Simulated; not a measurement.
Run report: Pb$_{32}$S$_{33}$ (charge +1), geometry relaxation (part 1 of 3)

- system: Pb$_{32}$S$_{33}$ (defect cell, 65 atoms in the cell, total charge +1)
- method: DFT, PBEsol, PAW, plane waves

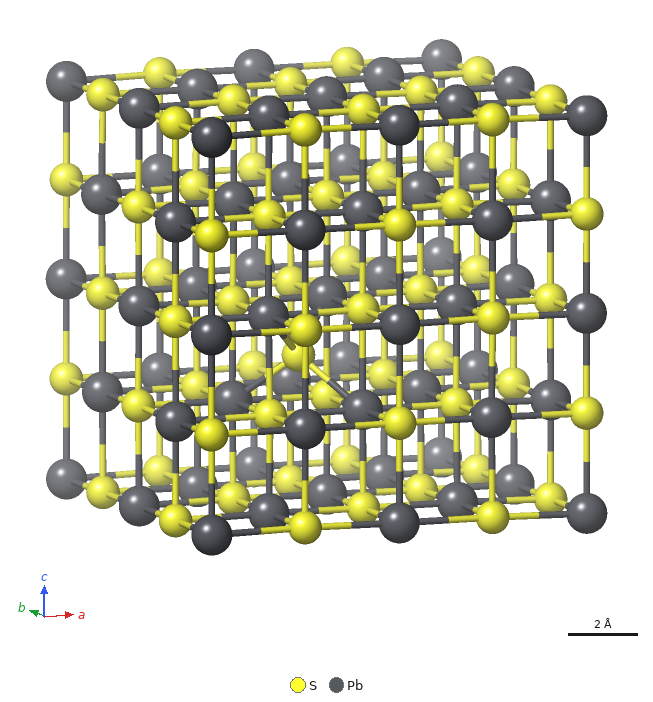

Fig. 1: The input geometry (ball-and-stick view of the cell of the calculation, seen slightly off an axis).

### Input
```yaml
crystal:
  lattice:
    - [11.800000, 0.000000, 0.000000]
    - [0.000000, 11.800000, 0.000000]
    - [0.000000, 0.000000, 11.800000]
  atoms:
    - { symbol: S, position: [0.249138, 0.001212, 0.001332] }
    - { symbol: S, position: [0.250269, 0.001891, 0.497131] }
    - { symbol: S, position: [0.251942, 0.500989, 0.003366] }
    - { symbol: S, position: [0.249976, 0.499907, 0.498826], spin: 0.111 }
    - { symbol: S, position: [0.749315, 0.001680, 0.999739] }
    - { symbol: S, position: [0.749490, 0.000554, 0.501437] }
    - { symbol: S, position: [0.750851, 0.497997, 0.998390] }
    - { symbol: S, position: [0.750656, 0.499822, 0.498783] }
    - { symbol: S, position: [0.999068, 0.247220, 0.997981] }
    - { symbol: S, position: [0.001703, 0.254711, 0.497757] }
    - { symbol: S, position: [0.000343, 0.749676, 0.998048] }
    - { symbol: S, position: [0.000064, 0.751521, 0.498878] }
    - { symbol: S, position: [0.501016, 0.250352, 0.001386] }
    - { symbol: S, position: [0.499739, 0.251730, 0.500836], spin: 0.111 }
    - { symbol: S, position: [0.500257, 0.749534, 0.998066] }
    - { symbol: S, position: [0.502641, 0.750760, 0.498549] }
    - { symbol: S, position: [0.999606, 0.000502, 0.248542] }
    - { symbol: S, position: [0.999575, 0.999624, 0.749369] }
    - { symbol: S, position: [0.997795, 0.500371, 0.251350] }
    - { symbol: S, position: [0.998756, 0.501669, 0.751553] }
    - { symbol: S, position: [0.501376, 0.002121, 0.250247] }
    - { symbol: S, position: [0.498878, 0.996783, 0.749520] }
    - { symbol: S, position: [0.501124, 0.500319, 0.248309], spin: 0.111 }
    - { symbol: S, position: [0.501283, 0.500096, 0.750324] }
    - { symbol: S, position: [0.252112, 0.249475, 0.248224], spin: 0.111 }
    - { symbol: S, position: [0.248705, 0.250309, 0.749261] }
    - { symbol: S, position: [0.250533, 0.746700, 0.249677] }
    - { symbol: S, position: [0.246962, 0.750265, 0.752752] }
    - { symbol: S, position: [0.748988, 0.251479, 0.249298] }
    - { symbol: S, position: [0.750399, 0.251782, 0.750743] }
    - { symbol: S, position: [0.750289, 0.747589, 0.251308] }
    - { symbol: S, position: [0.750305, 0.751328, 0.749024] }
    - { symbol: S, position: [0.376560, 0.375635, 0.376093], spin: 0.111 }
    - { symbol: Pb, position: [0.000441, 0.001063, 0.996036] }
    - { symbol: Pb, position: [0.999271, 0.000733, 0.499285] }
    - { symbol: Pb, position: [0.000306, 0.500026, 0.998954] }
    - { symbol: Pb, position: [0.999119, 0.499161, 0.502104] }
    - { symbol: Pb, position: [0.499880, 0.999988, 0.999437] }
    - { symbol: Pb, position: [0.501937, 0.001579, 0.497799] }
    - { symbol: Pb, position: [0.499964, 0.500299, 0.000945] }
    - { symbol: Pb, position: [0.500166, 0.500083, 0.499917], spin: 0.111 }
    - { symbol: Pb, position: [0.249345, 0.250819, 0.001596] }
    - { symbol: Pb, position: [0.248256, 0.251081, 0.497773], spin: 0.111 }
    - { symbol: Pb, position: [0.252506, 0.750243, 0.998097] }
    - { symbol: Pb, position: [0.248906, 0.748926, 0.501048] }
    - { symbol: Pb, position: [0.752947, 0.252718, 0.001805] }
    - { symbol: Pb, position: [0.750025, 0.249929, 0.499160] }
    - { symbol: Pb, position: [0.748431, 0.747719, 0.001138] }
    - { symbol: Pb, position: [0.749491, 0.749557, 0.500318] }
    - { symbol: Pb, position: [0.248586, 0.998611, 0.249932] }
    - { symbol: Pb, position: [0.248775, 0.000133, 0.749592] }
    - { symbol: Pb, position: [0.248320, 0.501017, 0.249839], spin: 0.111 }
    - { symbol: Pb, position: [0.252806, 0.500954, 0.750470] }
    - { symbol: Pb, position: [0.746164, 0.001870, 0.251014] }
    - { symbol: Pb, position: [0.748661, 0.001158, 0.746582] }
    - { symbol: Pb, position: [0.750019, 0.498300, 0.250055] }
    - { symbol: Pb, position: [0.749363, 0.500422, 0.749901] }
    - { symbol: Pb, position: [0.001498, 0.252082, 0.245948] }
    - { symbol: Pb, position: [0.000792, 0.252074, 0.747539] }
    - { symbol: Pb, position: [0.999226, 0.750822, 0.250005] }
    - { symbol: Pb, position: [0.998610, 0.755460, 0.746617] }
    - { symbol: Pb, position: [0.498677, 0.249619, 0.249371], spin: 0.111 }
    - { symbol: Pb, position: [0.500511, 0.252277, 0.747952] }
    - { symbol: Pb, position: [0.500598, 0.750456, 0.252384] }
    - { symbol: Pb, position: [0.498690, 0.750268, 0.752772] }
  symmetry: { detect: false }
kpoints:
  mp_grid: { grid: [1, 1, 1], shift: [0.25, 0.25, 0.25] }
hamiltonian:
  xc: pbesol
total_charge: 1
magnetization:
  spin_polarized: true
  initial_magnetization: 1
  spin_locking: { lock_magnetization: hard }
scf:
  occupations: { method: fermi_dirac, width: 0.01 }
relax:
  f_tol: 0.03
  max_steps: 80
  escape_saddle: false
  adjacent_minimum: "off"
output:
  forces: true
  eigenvalues: true
  populations: true
  charged_corrections: { epsilon: 170 }
```

Launched with:
```bash
dft run in.yaml --threads 11 --pin off --max-ram 161500MiB --runs-dir r --events-out ev --progress --plain --backend cuda --devices 0, --max-vram 75GiB
```

### What the program printed
```
Pseudopotentials: kind: paw
Functional definition: PBEsol
  exchange = pbesol_x
  correlation = pbesol_c
Crystal: 65 atoms, lattice volume = 1643.032 Å³
Basis set: ecut = 420 eV, 31967 PW (Γ), exchange–correlation on 160×160×160 points (8 copies of the dense FFT grid, shifted against one another)
Bands: 388, of which v1, the nominal top of the filled ones, is band 323 counted from 1 (322 counted from 0)
Symmetry: 1 space group operations
k-points: 1
Non-local potential: S, projectors of the file, l = 0: 2, l = 1: 2, l = 2: 2
Non-local potential: Pb, projectors of the file, l = 0: 2, l = 1: 2, l = 2: 2, l = 3: 2
PAW form: soft (Blöchl's): semilocal exchange-correlation on the pseudo side does not see the compensation charge
PAW frozen core: S, regenerated for the run's functional, and the local potential with it (the file was generated under x = pbe(κ = 0.804, μ = 0.2195149727645171), c = pbe(β = 0.06672455060314922))
PAW frozen core: Pb, regenerated for the run's functional, and the local potential with it (the file was generated under x = pbe(κ = 0.804, μ = 0.2195149727645171), c = pbe(β = 0.06672455060314922))
PAW one-centre angular grid: S, 110 points (default); XC on 64 Gauss nodes
PAW one-centre angular grid: Pb, 590 points (default); XC on 64 Gauss nodes
Initial density: superposition of atomic densities (chi_scale 0.1, normalization cell)
Starting moments: Σ|m| = 1 μB on 65 of 65 sites
Initial wavefunctions: pseudopotential atomic-orbital guess
Functional: x = pbesol(κ = 0.804, μ = 0.12345679012345678), c = pbesol(β = 0.046)
SCF iter   1: F=—  HF=-405410.481182 eV  |F-HF|=—  |Δ(HF+E_count)|=         —  Δρ=1.68e-2 (↑1.68e-2 ↓1.64e-2)  dr2=4.08e1  dr2_m=3.85e-2  M=1.000 μB ∫|m|=1.018 μB  β_m=0.30  ethr=3.10e-3  ⟨swp⟩=6.0  Hψ=2956  notcnv=0  defer=76
preconditioner: auto → Resta (q_TF=auto, 2.335 Å⁻¹)  ε∞=3.9  [insulator: Δε(μ)=0.042 eV  Ē_g=13.710 eV  σ=0.010 eV  W_gap=0.78  n_scr=364 (ndim 8)  ℏωp=23.3 eV  f_vac=0.000  D(μ)=38.07/eV (n_scr^D=250)  ε∞_Penn≈3.9]
spin=Collinear: Resta preconditioning applied to the charge; magnetization (m = ρ↑ − ρ↓) channel mixes plain (no charge-response kernel on spin).
SCF iter   2: F=—  HF=-405402.319761 eV  |F-HF|=—  |Δ(HF+E_count)|=    8.16e0  Δρ=9.98e-3 (↑9.98e-3 ↓9.71e-3)  dr2=1.38e1  dr2_m=1.77e-2  M=1.000 μB ∫|m|=1.020 μB  β_m=0.50  ethr=3.10e-3  ⟨swp⟩=2.0  Hψ=908  notcnv=0  defer=114
preconditioner: auto → Kerker (q_TF=auto, 2.335 Å⁻¹)  [metal: Δε(μ)=0.010 eV  Ē_g=13.770 eV  σ=0.010 eV  W_gap=0.24  n_scr=364 (ndim 8)  ℏωp=23.3 eV  f_vac=0.000  D(μ)=99.54/eV (n_scr^D=1020)]
spin=Collinear: Kerker preconditioning applied to the charge; magnetization (m = ρ↑ − ρ↓) channel mixes plain (no charge-response kernel on spin).
SCF iter   3: F=—  HF=-405398.825916 eV  |F-HF|=—  |Δ(HF+E_count)|=    3.49e0  Δρ=3.93e-3 (↑3.58e-3 ↓3.93e-3)  dr2=8.95e-1  dr2_m=6.87e-3  M=1.000 μB ∫|m|=1.095 μB  β_m=0.59  ethr=2.14e-3  ⟨swp⟩=3.0  Hψ=988  notcnv=0  defer=114
SCF iter   4: F=—  HF=-405398.789582 eV  |F-HF|=—  |Δ(HF+E_count)|=   3.63e-2  Δρ=2.35e-3 (↑2.28e-3 ↓2.35e-3)  dr2=4.84e-1  dr2_m=6.12e-3  M=1.000 μB ∫|m|=1.343 μB  β_m=0.66  ethr=1.39e-4  ⟨swp⟩=2.5  Hψ=1073  notcnv=0  defer=114
SCF iter   5: F=—  HF=-405398.814458 eV  |F-HF|=—  |Δ(HF+E_count)|=   2.49e-2  Δρ=8.62e-4 (↑8.62e-4 ↓8.41e-4)  dr2=5.36e-2  dr2_m=3.29e-3  M=1.000 μB ∫|m|=1.623 μB  β_m=0.70  ethr=7.51e-5  ⟨swp⟩=2.0  Hψ=972  notcnv=0  defer=114
preconditioner: auto → Resta (q_TF=auto, 2.335 Å⁻¹)  ε∞=3.8  [insulator: Δε(μ)=0.045 eV  Ē_g=13.898 eV  σ=0.010 eV  W_gap=0.81  n_scr=364 (ndim 8)  ℏωp=23.3 eV  f_vac=0.000  D(μ)=21.05/eV (n_scr^D=92)  ε∞_Penn≈3.8]
spin=Collinear: Resta preconditioning applied to the charge; magnetization (m = ρ↑ − ρ↓) channel mixes plain (no charge-response kernel on spin).
SCF iter   6: F=—  HF=-405398.821249 eV  |F-HF|=—  |Δ(HF+E_count)|=   6.79e-3  Δρ=7.05e-4 (↑3.42e-4 ↓7.05e-4)  dr2=1.51e-2  dr2_m=3.14e-3  M=1.000 μB ∫|m|=1.820 μB  β_m=0.73  ethr=8.30e-6  ⟨swp⟩=4.0  Hψ=1340  notcnv=0  defer=114
SCF iter   7: F=—  HF=-405398.823438 eV  |F-HF|=—  |Δ(HF+E_count)|=   2.19e-3  Δρ=3.76e-4 (↑2.36e-4 ↓3.76e-4)  dr2=6.25e-3  dr2_m=9.35e-4  M=1.000 μB ∫|m|=1.894 μB  β_m=0.82  ethr=2.35e-6  ⟨swp⟩=2.0  Hψ=1438  notcnv=0  defer=114
SCF iter   8: F=—  HF=-405398.824856 eV  |F-HF|=—  |Δ(HF+E_count)|=   1.42e-3  Δρ=2.25e-4 (↑1.03e-4 ↓2.25e-4)  dr2=3.88e-3  dr2_m=9.14e-5  M=1.000 μB ∫|m|=1.960 μB  β_m=0.75  ethr=9.68e-7  ⟨swp⟩=3.0  Hψ=1327  notcnv=0  defer=114
SCF iter   9: F=—  HF=-405398.824550 eV  |F-HF|=—  |Δ(HF+E_count)|=   3.06e-4  Δρ=1.39e-4 (↑3.44e-5 ↓1.39e-4)  dr2=9.17e-4  dr2_m=6.80e-5  M=1.000 μB ∫|m|=1.967 μB  β_m=0.80  ethr=6.02e-7  ⟨swp⟩=2.0  Hψ=1150  notcnv=0  defer=114
SCF iter  10: F=—  HF=-405398.824563 eV  |F-HF|=—  |Δ(HF+E_count)|=   1.37e-5  Δρ=8.85e-5 (↑2.96e-5 ↓8.85e-5)  dr2=2.36e-4  dr2_m=4.49e-5  M=1.000 μB ∫|m|=1.970 μB  β_m=0.90  ethr=1.42e-7  ⟨swp⟩=2.0  Hψ=1150  notcnv=0  defer=114
SCF iter  11: F=—  HF=-405398.824641 eV  |F-HF|=—  |Δ(HF+E_count)|=   7.76e-5  Δρ=7.99e-5 (↑3.53e-5 ↓7.99e-5)  dr2=1.26e-4  dr2_m=4.56e-5  M=1.000 μB ∫|m|=1.979 μB  β_m=0.95  ethr=3.66e-8  ⟨swp⟩=2.5  Hψ=1311  notcnv=0  defer=114
SCF iter  12: F=—  HF=-405398.824874 eV  |F-HF|=—  |Δ(HF+E_count)|=   2.33e-4  Δρ=8.41e-5 (↑3.02e-5 ↓8.41e-5)  dr2=1.45e-4  dr2_m=4.56e-5  M=1.000 μB ∫|m|=2.002 μB  β_m=0.23  ethr=1.96e-8  ⟨swp⟩=3.5  Hψ=1644  notcnv=0  defer=114
SCF iter  13: F=—  HF=-405398.824997 eV  |F-HF|=—  |Δ(HF+E_count)|=   1.24e-4  Δρ=6.25e-5 (↑4.09e-5 ↓6.25e-5)  dr2=2.62e-5  dr2_m=3.78e-5  M=1.000 μB ∫|m|=2.013 μB  β_m=0.91  ethr=1.96e-8  ⟨swp⟩=2.5  Hψ=1407  notcnv=0  defer=114
SCF iter  14: F=—  HF=-405398.825294 eV  |F-HF|=—  |Δ(HF+E_count)|=   2.97e-4  Δρ=6.87e-5 (↑2.36e-5 ↓6.87e-5)  dr2=7.68e-5  dr2_m=2.95e-5  M=1.000 μB ∫|m|=2.046 μB  β_m=0.26  ethr=3.49e-9  ⟨swp⟩=16.5  Hψ=5310  notcnv=0
SCF iter  15: F=—  HF=-405398.825479 eV  |F-HF|=—  |Δ(HF+E_count)|=   1.85e-4  Δρ=6.27e-5 (↑2.88e-5 ↓6.27e-5)  dr2=1.11e-4  dr2_m=2.12e-5  M=1.000 μB ∫|m|=2.078 μB  β_m=0.66  ethr=4.07e-9  ⟨swp⟩=4.0  Hψ=2184  notcnv=0
SCF iter  16: F=—  HF=-405398.825181 eV  |F-HF|=—  |Δ(HF+E_count)|=   2.98e-4  Δρ=1.25e-4 (↑1.17e-4 ↓1.25e-4)  dr2=4.53e-4  dr2_m=1.52e-4  M=1.000 μB ∫|m|=2.135 μB  β_m=0.99  ethr=4.07e-9  ⟨swp⟩=4.5  Hψ=2260  notcnv=0  recentre
SCF iter  17: F=-405398.822059 eV  HF=-405398.825760 eV  |F-HF|=3.70e-3  |Δ(HF+E_count)|=   5.79e-4  Δρ=2.48e-4 (↑1.62e-4 ↓2.48e-4)  dr2=4.56e-3  dr2_m=9.69e-5  M=1.000 μB ∫|m|=2.019 μB  β_m=0.79  ethr=4.07e-9  ⟨swp⟩=5.0  Hψ=2455  notcnv=0
SCF iter  18: F=-405398.825219 eV  HF=-405398.825324 eV  |F-HF|=1.05e-4  |Δ(HF+E_count)|=   4.36e-4  Δρ=6.44e-5 (↑6.44e-5 ↓4.09e-5)  dr2=1.59e-4  dr2_m=2.17e-5  M=1.000 μB ∫|m|=2.032 μB  β_m=0.69  ethr=4.07e-9  ⟨swp⟩=4.0  Hψ=2172  notcnv=0
SCF iter  19: F=-405398.825406 eV  HF=-405398.825432 eV  |F-HF|=2.56e-5  |Δ(HF+E_count)|=   1.08e-4  Δρ=4.14e-5 (↑4.14e-5 ↓3.12e-5)  dr2=4.95e-5  dr2_m=1.34e-5  M=1.000 μB ∫|m|=2.050 μB  β_m=0.71  ethr=4.07e-9  ⟨swp⟩=3.5  Hψ=1958  notcnv=0
SCF iter  20: F=-405398.825534 eV  HF=-405398.825542 eV  |F-HF|=7.65e-6  |Δ(HF+E_count)|=   1.10e-4  Δρ=1.33e-5 (↑5.26e-6 ↓1.33e-5)  dr2=9.63e-6  dr2_m=6.86e-7  M=1.000 μB ∫|m|=2.081 μB  β_m=0.56  ethr=3.49e-9  ⟨swp⟩=6.0  Hψ=4113  notcnv=0
at 1 of the mixer's solves, the last at iteration 16, it left a direction of its history that read negative out of its fit and stepped the other way along it
relax step   1: F+E_penalty+E_count = -405398.82554301 eV  Δ(F+E_penalty+E_count) = +0.000e0 eV  max|allowed force component| = 1.288e0 eV/Å  Δτ_max = 0.0000 Å  (22 SCF iters, dr2 threshold 2.25e-5 eV, accepted)
Initial density: handed on by an earlier stage of this run
Starting moments: Σ|m| = 1 μB on 65 of 65 sites; this step starts from the density that it was given
Initial wavefunctions: those handed on with the density
preconditioner: auto → Resta (q_TF=auto, 2.335 Å⁻¹)  ε∞=3.8  [insulator: Δε(μ)=0.069 eV  Ē_g=13.886 eV  σ=0.010 eV  W_gap=0.94  n_scr=364 (ndim 8)  ℏωp=23.3 eV  f_vac=0.000  D(μ)=6.03/eV (n_scr^D=18)  ε∞_Penn≈3.8]
spin=Collinear: Resta preconditioning applied to the charge; magnetization (m = ρ↑ − ρ↓) channel mixes plain (no charge-response kernel on spin).
the starting moments were not kept: 1 of 65 ended reversed and 4 kept their direction, counting a site from 0.1 of the cell's largest site moment. The largest reversed, site 24 (counted from 0, in the order of the report's site_moments_mub), started with +0.111 μB and closes at -9.6e-2 μB in its sphere.
relax step   2: F+E_penalty+E_count = -405400.22599910 eV  Δ(F+E_penalty+E_count) = -1.400e0 eV  max|allowed force component| = 3.564e-1 eV/Å  Δτ_max = 0.1949 Å  (11 SCF iters, dr2 threshold 1.00e-4 eV, accepted)
preconditioner: auto → Resta (q_TF=auto, 2.335 Å⁻¹)  ε∞=3.8  [insulator: Δε(μ)=0.063 eV  Ē_g=13.899 eV  σ=0.010 eV  W_gap=0.92  n_scr=364 (ndim 8)  ℏωp=23.3 eV  f_vac=0.000  D(μ)=7.86/eV (n_scr^D=26)  ε∞_Penn≈3.8]
spin=Collinear: Resta preconditioning applied to the charge; magnetization (m = ρ↑ − ρ↓) channel mixes plain (no charge-response kernel on spin).
relax step   3: F+E_penalty+E_count = -405400.54415314 eV  Δ(F+E_penalty+E_count) = -3.182e-1 eV  max|allowed force component| = 4.288e-1 eV/Å  Δτ_max = 0.2000 Å  (13 SCF iters, dr2 threshold 7.94e-6 eV, accepted)
preconditioner: auto → Resta (q_TF=auto, 2.335 Å⁻¹)  ε∞=3.8  [insulator: Δε(μ)=0.138 eV  Ē_g=13.900 eV  σ=0.010 eV  W_gap=1.00  n_scr=364 (ndim 8)  ℏωp=23.3 eV  f_vac=0.000  D(μ)=0.20/eV (n_scr^D=0)  ε∞_Penn≈3.8]
spin=Collinear: Resta preconditioning applied to the charge; magnetization (m = ρ↑ − ρ↓) channel mixes plain (no charge-response kernel on spin).
relax step   4: F+E_penalty+E_count = -405400.68103197 eV  Δ(F+E_penalty+E_count) = -1.369e-1 eV  max|allowed force component| = 8.821e-1 eV/Å  Δτ_max = 0.1951 Å  (9 SCF iters, dr2 threshold 1.41e-5 eV, accepted)
preconditioner: auto → Resta (q_TF=auto, 2.335 Å⁻¹)  ε∞=3.8  [insulator: Δε(μ)=0.439 eV  Ē_g=13.897 eV  σ=0.010 eV  W_gap=1.00  n_scr=364 (ndim 8)  ℏωp=23.3 eV  f_vac=0.000  D(μ)=0.00/eV (n_scr^D=0)  ε∞_Penn≈3.8]
spin=Collinear: Resta preconditioning applied to the charge; magnetization (m = ρ↑ − ρ↓) channel mixes plain (no charge-response kernel on spin).
relax step   5: F+E_penalty+E_count = -405400.94040997 eV  Δ(F+E_penalty+E_count) = -2.594e-1 eV  max|allowed force component| = 1.171e0 eV/Å  Δτ_max = 0.1948 Å  (7 SCF iters, dr2 threshold 1.00e-4 eV, accepted)
preconditioner: auto → Resta (q_TF=auto, 2.335 Å⁻¹)  ε∞=3.8  [insulator: Δε(μ)=0.409 eV  Ē_g=13.902 eV  σ=0.010 eV  W_gap=1.00  n_scr=364 (ndim 8)  ℏωp=23.3 eV  f_vac=0.000  D(μ)=0.00/eV (n_scr^D=0)  ε∞_Penn≈3.8]
spin=Collinear: Resta preconditioning applied to the charge; magnetization (m = ρ↑ − ρ↓) channel mixes plain (no charge-response kernel on spin).
```

The PBEsol relaxation behind this (65 atoms in its input) needed 2.2 min (wall time) on one NVIDIA H100 GPU, with 11 threads of AMD EPYC 7R13. The host was shared, so the time is rough. The program was a development build.
